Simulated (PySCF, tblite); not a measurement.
# C6H14BNSi: geometry, infrared bands and NMR shifts

Wanted: the infrared bands and NMR shifts of C6H14BNSi (`C#CCN(C)[SiH2]B(C)C`), by calculation.

Programs: tblite 0.8.0 and PySCF 2.14.0, with density-fitted response routines of our own. Each step states its level of theory. These are calculated values for one molecule in the gas phase, unless marked as measured. Atoms count from 0, in the outputs and in this text.

## (1) The molecule as given

23 atoms, charge 0, multiplicity 1; geometry from: force field or distance geometry start.

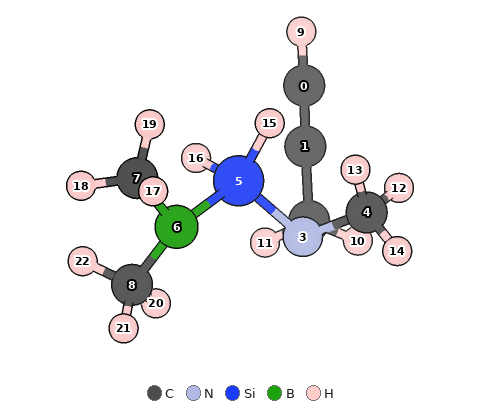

The starting geometry (carbon dark grey, nitrogen light blue, silicon blue, boron green, hydrogen pink), atoms numbered.

## (2) Relaxing the molecule with GFN2-xTB

What the job is given:

```
{"job": {"kind": "relax", "xc": "GFN2-xTB", "basis": "xTB"}, "charge": 0, "multiplicity": 1}
C      2.711600     0.461200    -1.919000
C      2.213600    -0.497200    -1.383500
C      1.638200    -1.668800    -0.689000
N      0.887300    -1.099200     0.433800
C      1.934400    -0.596900     1.324300
Si     0.069700     0.341000    -0.238300
B     -1.772400     0.479600     0.390200
C     -2.384900     1.949300     0.335000
C     -2.738600    -0.687600    -0.105900
H      3.114400     1.324700    -2.399900
H      2.400300    -2.321900    -0.269600
H      0.938000    -2.188200    -1.393700
H      2.951300    -0.743200     0.882500
H      1.841500     0.527100     1.394600
H      1.946100    -1.046100     2.312400
H      0.800900     1.558900     0.143200
H     -0.033200     0.207900    -1.710300
H     -2.603600     2.261300     1.369700
H     -3.327800     1.932800    -0.286500
H     -1.674000     2.675600    -0.099100
H     -2.169000    -1.570200    -0.384300
H     -3.480400    -0.982500     0.659300
H     -3.268300    -0.290500    -0.996800
```

On the command line:

```console
$ OMP_NUM_THREADS=1 python probes_run.py task.json out
```

The driver reads the jobs from task.json and runs them one after another.

Log:

```text
step      E/eV     max force
  0    -700.05784    1.633
  1    -700.30223    1.260
  2    -700.54024    1.278
  3    -700.60006    3.296
  4    -700.72082    0.812
  5    -700.80702    0.885
  6    -700.94399    0.679
  7    -700.98657    0.590
  8    -701.05200    0.640
  9    -701.07840    0.586
 10    -701.10422    0.296
 11    -701.12104    0.315
 12    -701.13723    0.356
 13    -701.15251    0.379
 14    -701.16757    0.309
 15    -701.18332    0.338
 16    -701.20229    0.315
 17    -701.22284    0.337
 18    -701.24516    0.339
 19    -701.27068    0.344
 20    -701.29820    0.431
 21    -701.32415    0.370
 22    -701.34324    0.254
 23    -701.35382    0.238
 24    -701.36267    0.224
 25    -701.37429    0.272
 26    -701.38645    0.259
 27    -701.39736    0.261
 28    -701.40776    0.237
 29    -701.41788    0.775
 30    -701.43107    0.417
 31    -701.44454    0.291
 32    -701.46407    0.271
 33    -701.47291    0.315
 34    -701.49606    0.310
 35    -701.50864    0.226
 36    -701.51576    0.192
 37    -701.52135    0.276
 38    -701.52655    0.182
 39    -701.53465    0.227
 40    -701.53908    0.211
 41    -701.54549    0.201
 42    -701.55111    0.222
 43    -701.55803    0.215
 44    -701.56438    0.145
 45    -701.56852    0.128
 46    -701.57122    0.121
 47    -701.57415    0.132
 48    -701.57792    0.137
 49    -701.58248    0.134
 50    -701.58651    0.150
 51    -701.59007    0.137
 52    -701.59375    0.127
 53    -701.59810    0.163
 54    -701.60145    0.107
 55    -701.60416    0.161
 56    -701.60697    0.130
 57    -701.61180    0.229
 58    -701.61852    0.228
 59    -701.62333    0.188
 60    -701.62747    0.124
 61    -701.63053    0.113
 62    -701.63348    0.128
 63    -701.63649    0.117
 64    -701.63924    0.157
 65    -701.64140    0.151
 66    -701.64324    0.151
 67    -701.64501    0.149
 68    -701.64698    0.115
 69    -701.64950    0.084
 70    -701.65135    0.094
 71    -701.65328    0.096
 72    -701.65534    0.079
 73    -701.65740    0.081
 74    -701.65923    0.080
 75    -701.66078    0.070
 76    -701.66183    0.076
 77    -701.66251    0.072
 78    -701.66316    0.064
 79    -701.66397    0.069
 80    -701.66486    0.082
 81    -701.66556    0.059
 82    -701.66617    0.053
 83    -701.66676    0.052
 84    -701.66745    0.056
 85    -701.66828    0.073
 86    -701.66916    0.091
 87    -701.67005    0.090
 88    -701.67105    0.073
 89    -701.67234    0.088
 90    -701.67396    0.075
 91    -701.67566    0.102
 92    -701.67702    0.072
 93    -701.67828    0.107
 94    -701.67970    0.091
 95    -701.68240    0.109
 96    -701.68542    0.196
 97    -701.68818    0.138
 98    -701.69022    0.125
 99    -701.69171    0.132
100    -701.69311    0.149
101    -701.69469    0.082
102    -701.69581    0.111
103    -701.69680    0.079
104    -701.69824    0.092
105    -701.69990    0.147
106    -701.70223    0.203
107    -701.70471    0.226
108    -701.70710    0.195
109    -701.70911    0.166
110    -701.71186    0.128
111    -701.71598    0.137
112    -701.71925    0.134
113    -701.72273    0.111
114    -701.72530    0.142
115    -701.72749    0.181
116    -701.72962    0.216
117    -701.73115    0.086
118    -701.73252    0.155
119    -701.73349    0.140
120    -701.73440    0.084
121    -701.73521    0.065
122    -701.73597    0.064
123    -701.73655    0.059
124    -701.73706    0.051
125    -701.73758    0.054
126    -701.73790    0.197
127    -701.73868    0.072
128    -701.73930    0.098
129    -701.73998    0.084
130    -701.74045    0.079
131    -701.74104    0.070
132    -701.74182    0.064
133    -701.74276    0.056
134    -701.74356    0.054
135    -701.74409    0.044
136    -701.74446    0.139
137    -701.74495    0.058
138    -701.74549    0.038
139    -701.74593    0.063
140    -701.74631    0.041
141    -701.74685    0.062
142    -701.74750    0.083
143    -701.74806    0.067
144    -701.74849    0.074
145    -701.74897    0.047
146    -701.74957    0.048
147    -701.75025    0.061
148    -701.75106    0.066
149    -701.75207    0.065
150    -701.75335    0.098
151    -701.75499    0.124
152    -701.75703    0.154
153    -701.75920    0.128
154    -701.76132    0.152
155    -701.76290    0.125
156    -701.76450    0.107
157    -701.76609    0.101
158    -701.76833    0.177
159    -701.76990    0.089
160    -701.77170    0.154
161    -701.77296    0.141
162    -701.77400    0.122
163    -701.77532    0.096
164    -701.77735    0.066
165    -701.77845    0.083
166    -701.77920    0.170
167    -701.78030    0.098
168    -701.78107    0.078
169    -701.78171    0.046
170    -701.78210    0.053
171    -701.78238    0.058
172    -701.78263    0.068
173    -701.78281    0.035
174    -701.78298    0.023
175    -701.78316    0.054
176    -701.78340    0.063
177    -701.78368    0.100
178    -701.78404    0.087
179    -701.78443    0.096
180    -701.78472    0.070
181    -701.78495    0.036
182    -701.78517    0.030
183    -701.78545    0.040
184    -701.78563    0.043
185    -701.78580    0.053
186    -701.78594    0.043
187    -701.78606    0.049
188    -701.78614    0.046
189    -701.78621    0.042
190    -701.78626    0.035
191    -701.78632    0.024
192    -701.78639    0.016
193    -701.78648    0.016
194    -701.78656    0.018
195    -701.78661    0.014
196    -701.78666    0.013
197    -701.78670    0.016
198    -701.78674    0.017
199    -701.78679    0.018
200    -701.78685    0.017
201    -701.78692    0.017
202    -701.78699    0.014
203    -701.78705    0.019
204    -701.78711    0.021
205    -701.78717    0.015
206    -701.78723    0.012
207    -701.78727    0.012
208    -701.78731    0.014
209    -701.78736    0.017
210    -701.78743    0.024
211    -701.78751    0.032
212    -701.78763    0.037
213    -701.78779    0.043
214    -701.78798    0.051
215    -701.78816    0.041
216    -701.78831    0.029
217    -701.78845    0.027
218    -701.78865    0.037
219    -701.78895    0.074
220    -701.78929    0.077
221    -701.78952    0.063
222    -701.78978    0.076
223    -701.79014    0.027
224    -701.79033    0.027
225    -701.79054    0.038
226    -701.79071    0.026
227    -701.79077    0.022
228    -701.79083    0.015
229    -701.79091    0.020
230    -701.79099    0.014
231    -701.79102    0.022
232    -701.79106    0.011
233    -701.79109    0.009
```

Along the way: (not every step is listed)

| step | energy from step 0 (eV) | largest force (eV/Å) |
| --- | --- | --- |
| 0 | 0.0000 | 1.6327 |
| 1 | -0.2444 | 1.2601 |
| 2 | -0.4824 | 1.2778 |
| 3 | -0.5422 | 3.2956 |
| 4 | -0.6630 | 0.8125 |
| 5 | -0.7492 | 0.8846 |
| 6 | -0.8861 | 0.6791 |
| 7 | -0.9287 | 0.5900 |
| 8 | -0.9942 | 0.6403 |
| 30 | -1.3732 | 0.4168 |
| 52 | -1.5359 | 0.1266 |
| 74 | -1.6014 | 0.0798 |
| 96 | -1.6276 | 0.1965 |
| 118 | -1.6747 | 0.1555 |
| 140 | -1.6885 | 0.0414 |
| 162 | -1.7162 | 0.1222 |
| 184 | -1.7278 | 0.0427 |
| 206 | -1.7294 | 0.0117 |
| 228 | -1.7330 | 0.0146 |
| 229 | -1.7331 | 0.0203 |
| 230 | -1.7331 | 0.0136 |
| 231 | -1.7332 | 0.0224 |
| 232 | -1.7332 | 0.0107 |
| 233 | -1.7332 | 0.0088 |

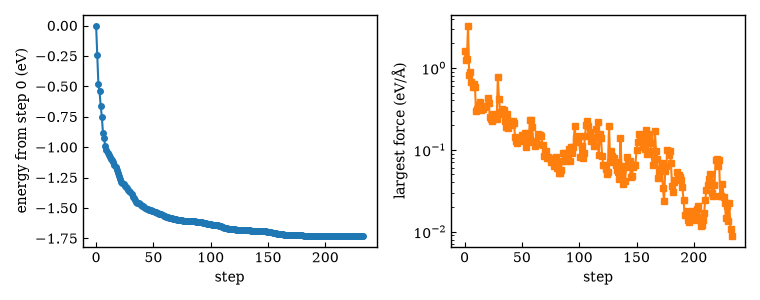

Energy and force, step by step.

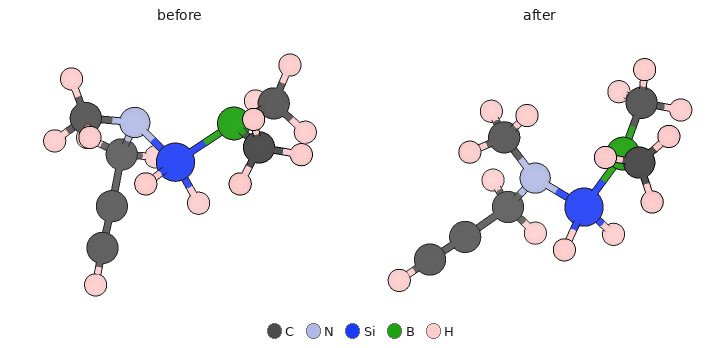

The geometry before (left) and after (right).

Close pairs (by a distance rule), those that changed most:

```csv
bond,before (Å),after (Å),change (Å)
N3–Si5,1.787,1.734,-0.054
C4–H13,1.130,1.088,-0.042
C7–H18,1.129,1.089,-0.040
C2–H11,1.121,1.093,-0.028
C1–C2,1.479,1.454,-0.024
N3–C4,1.463,1.441,-0.022
C4–H12,1.118,1.097,-0.021
C2–N3,1.466,1.446,-0.020
```

The next job starts from the end point, and lists it.

## (3) Vibrational analysis with GFN2-xTB

What the job is given:

```
{"job": {"kind": "ir", "xc": "GFN2-xTB", "basis": "xTB"}, "charge": 0, "multiplicity": 1}
C      4.019161     0.271060    -1.191187
C      3.056899    -0.433153    -1.297077
C      1.851422    -1.245807    -1.331045
N      0.803967    -0.744624    -0.469508
C      1.141414    -0.850729     0.927428
Si    -0.283819     0.477907    -1.042015
B     -1.810871     0.602908     0.187549
C     -2.357414     2.018360     0.609687
C     -2.569583    -0.676800     0.703926
H      4.874912     0.875948    -1.135433
H      2.110126    -2.271071    -1.026243
H      1.471149    -1.271985    -2.355005
H      2.021207    -0.249432     1.187586
H      0.302715    -0.512520     1.532628
H      1.360832    -1.894129     1.179356
H      0.412971     1.762721    -1.317484
H     -0.622962    -0.018864    -2.394908
H     -1.671528     2.455483     1.338348
H     -3.344410     2.010964     1.069857
H     -2.376474     2.719300    -0.223932
H     -1.976817    -1.589187     0.699926
H     -3.010926    -0.558493     1.693424
H     -3.406724    -0.850870     0.023319
```

Log:

```text
mode    cm-1     km/mol
  1      21.3      0.28
  2      39.3      0.13
  3      49.5      0.02
  4      70.9      1.59
  5      89.5      0.48
  6     110.6      2.27
  7     128.7      1.04
  8     190.1      0.23
  9     200.3      1.19
 10     236.7      0.25
 11     262.9      2.70
 12     287.5      0.35
 13     291.4      2.79
 14     324.5      8.12
 15     384.7      0.19
 16     470.1     61.59
 17     513.3     15.08
 18     535.9      4.47
 19     608.5     31.47
 20     634.6     23.81
 21     649.6     14.15
 22     681.9      2.54
 23     706.7     91.51
 24     759.3    290.01
 25     821.7     64.04
 26     842.2    256.43
 27     851.4      6.34
 28     876.1      2.80
 29     955.6     28.88
 30     965.7      1.83
 31    1034.0     79.94
 32    1109.9      2.84
 33    1115.2     68.42
 34    1126.7     77.86
 35    1149.3     17.98
 36    1193.5     62.09
 37    1295.9     28.82
 38    1308.3     35.50
 39    1381.0     41.49
 40    1387.8     15.70
 41    1421.4      0.25
 42    1436.5      2.27
 43    1477.3      1.64
 44    1483.3      3.51
 45    1486.7      2.88
 46    1494.5      1.59
 47    1499.1      0.73
 48    1512.7      3.27
 49    2050.7    465.00
 50    2115.9    292.33
 51    2283.0      8.59
 52    2857.8     61.80
 53    2892.5     48.04
 54    2932.9     65.16
 55    2958.3     34.48
 56    2972.9     12.05
 57    2980.4     28.70
 58    3004.9     15.04
 59    3012.1     84.89
 60    3018.2     30.10
 61    3019.4     19.70
 62    3028.6     27.78
 63    3388.4      1.25
```

The strongest bands and the atoms that carry them (share of the mass-weighted mode):

| cm⁻¹ | km/mol | atoms |
| --- | --- | --- |
| 707 | 91.5 | H9 23 %, H16 22 %, H15 14 % |
| 759 | 290.0 | H16 26 %, Si5 24 %, H15 21 % |
| 842 | 256.4 | H16 44 %, H15 44 % |
| 1034 | 79.9 | H13 31 %, C2 19 %, N3 14 %, C4 13 % |
| 1127 | 77.9 | B6 63 %, C7 13 % |
| 2051 | 465.0 | H15 88 % |
| 2116 | 292.3 | H16 89 % |
| 3012 | 84.9 | H19 40 %, H18 39 %, H21 10 % |

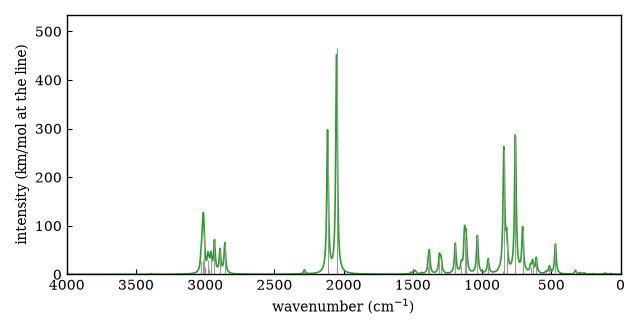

The infrared spectrum from these modes, unscaled. Lines are broadened to a width of 14 cm⁻¹ (Lorentzian).

## (4) Nuclear shieldings: PBE0/pcSseg-1

Settings changed since step 3:

```diff
@@ -1,2 +1,2 @@
-{"job": {"kind": "ir", "xc": "GFN2-xTB", "basis": "xTB"}, "charge": 0, "multiplicity": 1}
+{"job": {"kind": "nmr", "xc": "PBE0", "basis": "pcSseg-1"}, "charge": 0, "multiplicity": 1}
 C      4.019161     0.271060    -1.191187
```

With the program's defaults for keys left out, this is: GIAO PBE0/pcSseg-1 NMR shielding, non-relativistic, gas phase.

Log:

```text
coarse grid: 18968 points
cycle   1  E = -605.3821850962  dE =  8.667e-01  |g| = 5.676e-01  |ddm| = 4.310e+00
cycle   2  E = -605.3738782461  dE =  8.307e-03  |g| = 6.052e-01  |ddm| = 1.367e+00
cycle   3  E = -605.4640241103  dE = -9.015e-02  |g| = 8.914e-02  |ddm| = 7.331e-01
cycle   4  E = -605.4654457978  dE = -1.422e-03  |g| = 3.587e-02  |ddm| = 1.261e-01
cycle   5  E = -605.4657190143  dE = -2.732e-04  |g| = 7.532e-03  |ddm| = 4.061e-02
cycle   6  E = -605.4657316870  dE = -1.267e-05  |g| = 2.268e-03  |ddm| = 1.053e-02
cycle   7  E = -605.4657326172  dE = -9.302e-07  |g| = 1.233e-03  |ddm| = 2.356e-03
final grid: 176584 points
cycle   8  E = -605.5162503708  dE = -4.967e-05  |g| = 9.599e-03  |ddm| = 4.615e-02
cycle   9  E = -605.5162422098  dE =  8.161e-06  |g| = 1.128e-02  |ddm| = 1.971e-02
cycle  10  E = -605.5162730723  dE = -3.086e-05  |g| = 1.984e-03  |ddm| = 1.096e-02
cycle  11  E = -605.5162739821  dE = -9.098e-07  |g| = 4.182e-04  |ddm| = 1.580e-03
cycle  12  E = -605.5162740177  dE = -3.564e-08  |g| = 1.889e-04  |ddm| = 4.842e-04
cycle  13  E = -605.5162740254  dE = -7.676e-09  |g| = 4.173e-05  |ddm| = 2.104e-04
cycle  14  E = -605.5162740258  dE = -3.877e-10  |g| = 8.449e-06  |ddm| = 5.668e-05
converged SCF energy = -605.5162740258

GIAO shielding tensors (ppm)
atom      isotropic    diamagn.    paramagn.     s11        s22        s33       span
  0 C      108.455     255.848    -147.393     35.473     43.531    246.361    210.889
  1 C      101.038     266.828    -165.790      0.213      8.639    294.261    294.047
  2 C      139.640     240.144    -100.504    118.697    126.681    173.543     54.845
  3 N      247.212     329.972     -82.760    214.080    245.608    281.948     67.868
  4 C      146.308     248.145    -101.837    123.035    132.910    182.979     59.945
  5 Si     396.199     883.847    -487.648    343.536    365.502    479.559    136.024
  6 B      -11.211     196.931    -208.142    -90.458    -74.207    131.031    221.489
  7 C      161.090     253.221     -92.131    128.849    172.021    182.401     53.552
  8 C      163.370     253.764     -90.394    133.968    175.219    180.924     46.956
  9 H       30.023      33.560      -3.537     24.828     25.171     40.069     15.241
 10 H       28.106      26.694       1.412     22.197     28.143     33.979     11.782
 11 H       27.740      27.469       0.271     22.746     27.785     32.689      9.943
 12 H       28.587      31.891      -3.303     24.440     27.457     33.864      9.424
 13 H       29.717      34.104      -4.386     24.601     30.020     34.531      9.930
 14 H       29.372      31.184      -1.812     25.493     26.350     36.273     10.780
 15 H       26.626      31.869      -5.243     22.669     25.768     31.441      8.772
 16 H       26.990      31.620      -4.630     24.218     25.483     31.270      7.052
 17 H       30.618      31.819      -1.201     27.055     29.503     35.295      8.240
 18 H       30.093      29.742       0.351     26.595     29.473     34.211      7.616
 19 H       29.997      30.796      -0.799     26.032     29.684     34.273      8.241
 20 H       29.419      33.564      -4.145     25.504     29.405     33.348      7.844
 21 H       30.036      30.972      -0.936     26.843     28.999     34.266      7.423
 22 H       30.866      29.785       1.081     26.295     29.576     36.729     10.434
```

Wall time 95 s (1 thread of Arm Neoverse N1, shared host); peak memory 1.1 GiB.

Shifts follow as δ = σ(reference) − σ, with reference shieldings (ppm) from runs at the same level and on the same kind of geometry: 1H TMS 31.72, 13C TMS 186.9, 29Si TMS 349.2, 15N NH3 267.7, 11B BF3·OEt2 100.1. The references are single molecules in the gas phase, so shifts against H2O, NH3, PH3, H3PO4 or CFCl3 are not on the usual liquid scales and can be off by tens of ppm. Atoms listed in one row are averaged.

| atoms | environment | σ (ppm) | δ (ppm) | δ scaled to CDCl3 |
| --- | --- | --- | --- | --- |
| C1 | alkyne carbon | 101.0 | 85.9 | 81.9 |
| C0 | terminal alkyne carbon | 108.5 | 78.5 | 74.7 |
| C2 | propargylic sp3 CH2 bonded to N | 139.6 | 47.3 | 44.2 |
| C4 | methyl carbon bonded to N | 146.3 | 40.6 | 37.7 |
| C7, C8 | methyl carbon bonded to B | 162.2 | 24.7 | 22.2 |
| H15, H16 | hydrogen on a silicon bonded to B, N | 26.81 | 4.91 | – |
| H10, H11 | hydrogen on a propargylic sp3 CH2 bonded to N | 27.92 | 3.79 | 3.68 |
| H12, H13, H14 | hydrogen on a methyl carbon bonded to N | 29.23 | 2.49 | 2.45 |
| H9 | hydrogen on a terminal alkyne carbon | 30.02 | 1.69 | 1.70 |
| H17, H18, H19, H20, H21, H22 | hydrogen on a methyl carbon bonded to B | 30.17 | 1.55 | 1.56 |
| N3 | nitrogen bonded to 2 C, Si | 247.2 | 20.5 | – |
| Si5 | silicon bonded to B, N, 2 H | 396.2 | -47.0 | – |
| B6 | boron bonded to 2 C, Si | -11.2 | 111.3 | – |

The scaled column applies a straight-line fit of computed shieldings to shifts measured in CDCl3 (root-mean-square error 0.16 ppm for H, 1.9 ppm for C).

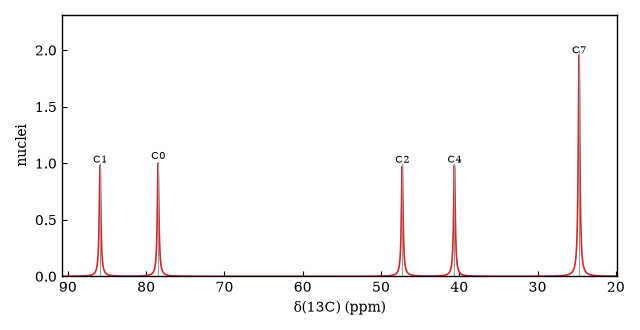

13C lines at the computed shifts, without couplings. Lines are broadened to a width of 0.24 ppm (Lorentzian).

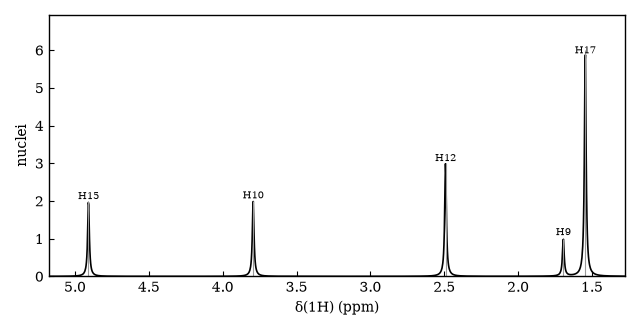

1H lines at the computed shifts, without couplings. Lines are broadened to a width of 0.01 ppm (Lorentzian).

Charges from the same density, by scheme (e):

```
 atoms  Mulliken    IAO  Hirshfeld  ESP fit
    C0     -0.36  -0.25      -0.12    -0.57
    C1      0.13  -0.04      -0.04     0.27
    C2      0.07  -0.16      -0.01    -0.53
    N3     -0.78  -0.49      -0.17    -0.11
    C4     -0.07  -0.30      -0.07    -0.42
   Si5      0.72   0.71       0.28     0.17
    B6      0.01   0.08       0.14     0.59
C7, C8     -0.49  -0.56      -0.19    -0.66
```

Hirshfeld charges:

C0 -0.12; C1 -0.04; C2 -0.01; N3 -0.17; C4 -0.07; Si5 0.28; B6 0.14; C7 -0.19; C8 -0.19; H9 0.09; H10 0.05; H11 0.06; H12 0.03; H13 0.04; H14 0.04; H15 -0.10; H16 -0.09; H17 0.05; H18 0.04; H19 0.04; H20 0.04; H21 0.04; H22 0.06

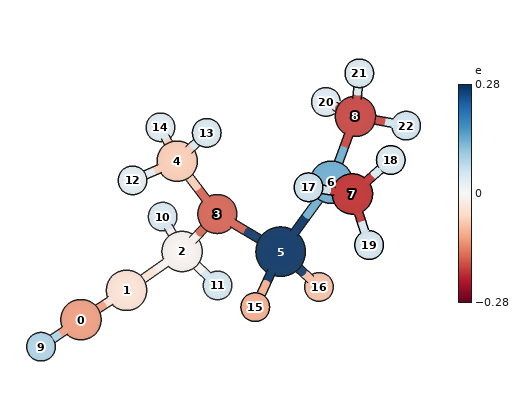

Hirshfeld charges, as colours on the atoms.

Mayer bond orders: C0–C1 2.60, C1–C2 1.01, C2–N3 1.00, N3–C4 0.96, N3–Si5 0.92, Si5–B6 0.91, B6–C7 1.05, B6–C8 1.07.

## (5) Results

| quantity | value |
| --- | --- |
| strongest single infrared mode (GFN2-xTB) | 2051 cm⁻¹, 465 km/mol |
| zero-point energy (GFN2-xTB) | 114.4 kcal/mol |
| 13C shifts against TMS (PBE0/pcSseg-1, means over atoms taken as alike) | 85.9, 78.5, 47.3, 40.6, 24.7 ppm |
| 1H shifts against TMS (PBE0/pcSseg-1, means over atoms taken as alike) | 4.91, 3.79, 2.49, 1.69, 1.55 ppm |
| 15N shifts against NH3 (PBE0/pcSseg-1) | 20.5 ppm |
| 29Si shifts against TMS (PBE0/pcSseg-1) | -47.0 ppm |
| 11B shifts against BF3·OEt2 (PBE0/pcSseg-1) | 111.3 ppm |

The optimisation took 233 steps and gained 1.733 eV; among the close pairs (by a distance rule), N3–Si5 changed most, from 1.787 to 1.734 Å. All 63 modes are real, so the xTB geometry is a minimum. The strongest single mode, at 2051 cm⁻¹, moves mainly H15. Unscaled tight-binding wavenumbers are off by several per cent, some by more. Its intensities can rank the bands wrongly. At PBE0/pcSseg-1: The largest span, 294 ppm, is at C1, where the paramagnetic term is -166 ppm.
